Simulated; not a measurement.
# What passes: H₂ in line between two Nb chains

The transmission of H₂ in line between two Nb chains, at zero bias (PBE). The grey steps count the channels that the perfect lead has open at each energy, the most that could pass. Both spins are treated alike.

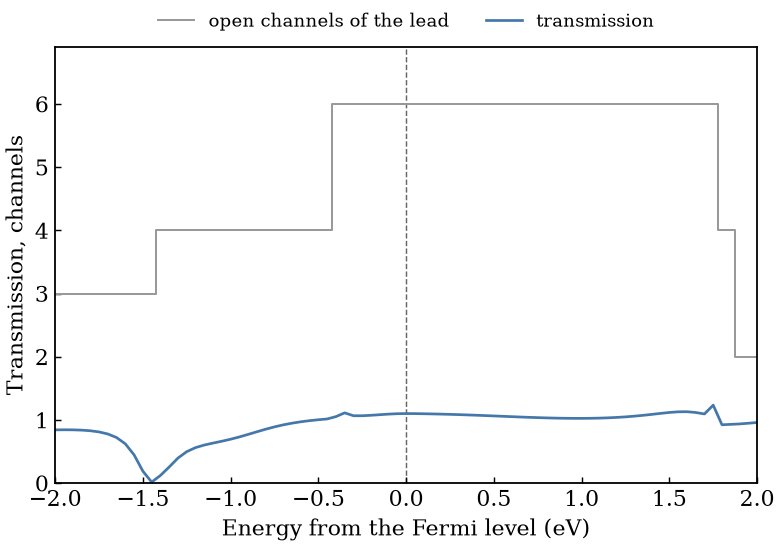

At the Fermi level the lead offers six channels for each spin, of which 1.10 get through. That makes a conductance of 1.10 G₀ (G₀ = 2e²/h). The leads are straight, evenly spaced chains, which a free chain of such atoms needn't be.

Values given without a source come from calculations.

The run (SCF and transmission, PBE, Nb6H, 14 atoms, k-mesh 1×1×3, cutoff 420 eV) took 2.1 min on 4 threads of Arm Neoverse V2, shared host.
